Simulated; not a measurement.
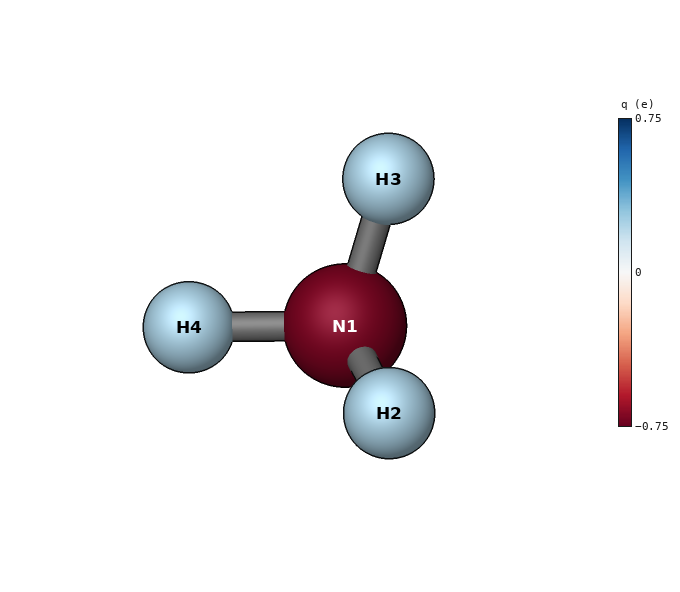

Atoms are coloured by their Mulliken charges. Computed geometry: PBE0-D4/def2-TZVP optimisation. No frequency run is at hand to confirm it as a minimum. Method: RKS PBE0-D4/def2-TZVP.

Give the Mulliken charges atom by atom.

```json
{"atom": "N1", "value (e)": "−0.70"}
{"atom": "H2", "value (e)": "0.23"}
{"atom": "H3", "value (e)": "0.23"}
{"atom": "H4", "value (e)": "0.23"}
```

Mulliken values depend strongly on the basis set and can even reverse the polarity of a bond.

The PBE0-D4/def2-TZVP relaxation behind this (4 atoms in its input) took 0.85 s (wall time) on 4 threads of Arm Neoverse V1. The host was shared with other jobs. The program was a development build.
